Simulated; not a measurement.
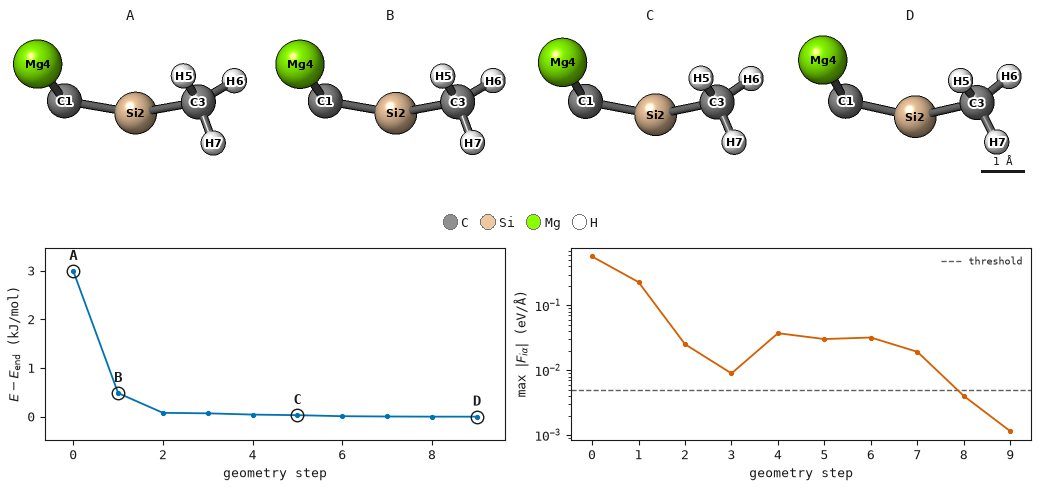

Frames of a relaxation of C₂H₃MgSi (charge −1), marked on the history of the run. The picture is a ball-and-stick view, seen from a free direction.



All numbers below come from RKS PBE0-D4/def2-TZVPD. Settings: force threshold 0.005 eV/Å; at most 200 steps.

Describe the path.

The energy falls by 2.99 kJ/mol in 9 geometry steps. Largest force component: 0.57 eV/Å at the start, 0.0011 eV/Å at the end. The largest moves after the best rigid fit, 0.16 Å, are those of Mg4 and H6. By element the largest moves are H 0.16 Å, Mg 0.16 Å, Si 0.09 Å, C 0.04 Å. Some distances before and after: Si2–C3 1.952 → 1.926 Å, C1–Mg4 2.084 → 2.062 Å, C1–Si2 1.724 → 1.703 Å, C3–H6 1.110 → 1.094 Å. Bond angles that change, for instance: Si2–C1–Mg4 116.9° → 114.7°. From step 0 to 1: Mg4 moves most (0.06 Å), energy −2.51 kJ/mol. From step 1 to 5: Mg4 moves most (0.08 Å), energy −0.45 kJ/mol. From step 5 to 9: H atoms move most (0.07 Å), energy −0.03 kJ/mol.

The PBE0-D4/def2-TZVPD run behind this (7 atoms in its input) took 51 s of wall time on 2 threads of Intel Xeon Platinum 8259CL. Command: `dft run in.yaml --threads 2 --pin off --events-out ev --progress --plain --max-ram 4352MiB`. The host was shared, and the program was a development build.
